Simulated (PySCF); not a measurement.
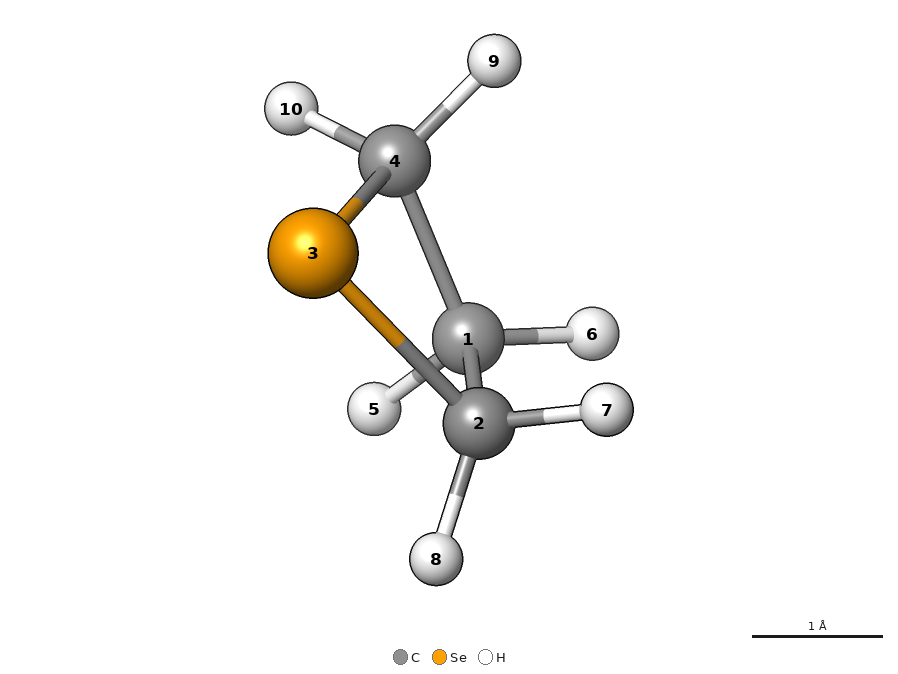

Orthographic view with a scale bar. The geometry was computed by an optimisation with PBE0-D3(BJ)/def2-SVP. No frequency run is at hand to confirm it as a minimum.

Give an XYZ file in the frame of the picture: x to the right, y up, z towards the viewer, origin at the mean of the atomic positions.

```xyz
10
C3H6Se
C    0.18  -0.25  -0.64
C    0.26  -0.91   0.75
Se  -1.02   0.40   1.50
C   -0.39   1.11  -0.24
H   -0.55  -0.79  -1.27
H    1.13  -0.22  -1.19
H    1.24  -0.80   1.23
H   -0.07  -1.95   0.82
H    0.38   1.88  -0.08
H   -1.18   1.52  -0.88
```

Timing: the PBE0-D3(BJ)/def2-SVP geometry optimisation behind this (10 atoms in its input) needed 10 s on one thread of Intel Xeon 6975P-C, with a peak memory of 0.44 GiB. The host was shared with other jobs.
